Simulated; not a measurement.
```xyz
16

C     1.4971   -2.5262   -1.5282
O     0.9833   -1.0638    0.8570
O     0.0572    0.0630   -1.4754
P    -1.9137   -1.9118   -0.5479
Si    0.3376   -1.3786   -0.6298
Si    1.0497   -0.1348    2.2376
Si   -1.6288    0.0676   -1.6766
H     1.1248   -2.7648   -2.5360
H     2.4836   -2.0431   -1.6256
H     1.6301   -3.4655   -0.9686
H     2.1113    0.9008    2.0981
H    -0.2615    0.5343    2.4820
H     1.3735   -1.0234    3.3870
H    -2.2421    1.2483   -1.0090
H    -2.0224    0.0521   -3.1130
H    -1.8373   -2.6832   -1.7522
```

Geometry: B3LYP/def2-SVP.

Theory: isolated molecule in a Gaussian basis; Kohn-Sham density functional theory, functional PBE0.

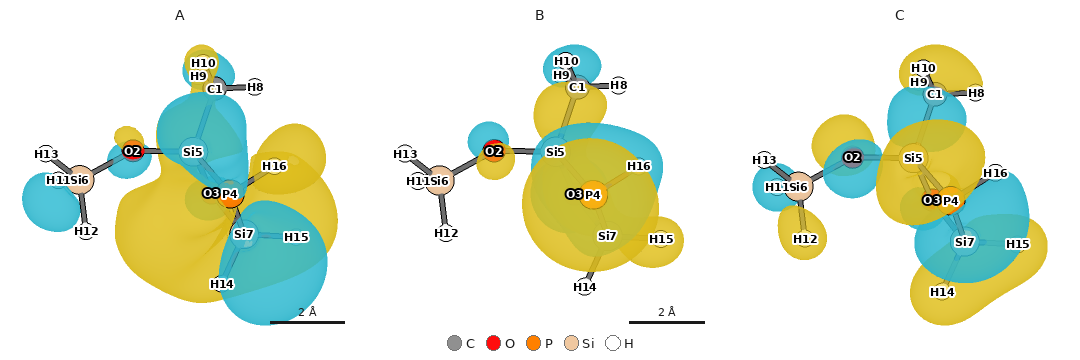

CH₉O₂PSi₃. Three frontier orbitals at ±0.05 Å⁻³ᐟ² (yellow and cyan are the two phases), in no order.

Which picture is the HOMO−1, the HOMO and the LUMO?

Answer. C is the HOMO−1 (−7.87 eV). Its weight (Hirshfeld) is mainly on P4 (about 45 %), Si7 (about 20 %), Si5 (about 10 %), O2 (about 10 %) and C1 (about 5 %). B is the HOMO (−7.33 eV). Its weight (Hirshfeld) is mainly on P4 (about 60 %), O3 (about 15 %), Si5 (about 10 %) and Si7 (about 5 %). A is the LUMO (−0.49 eV). By Hirshfeld shares it lies mainly on Si7 (about 35 %), P4 (about 20 %) and Si5 (about 15 %).

What is the HOMO–LUMO gap?

Answer. 6.84 eV between the orbital energies.

Timing: the run behind this (16 atoms in its input) took 11 s (wall time) on 4 threads of Arm Neoverse V1. The command was `dft run input.yaml --threads 4 --pin off --max-ram 7830MiB --events-out events.jsonl --progress --plain --runs-dir runs`. The host was shared with other jobs. The program was a development build.
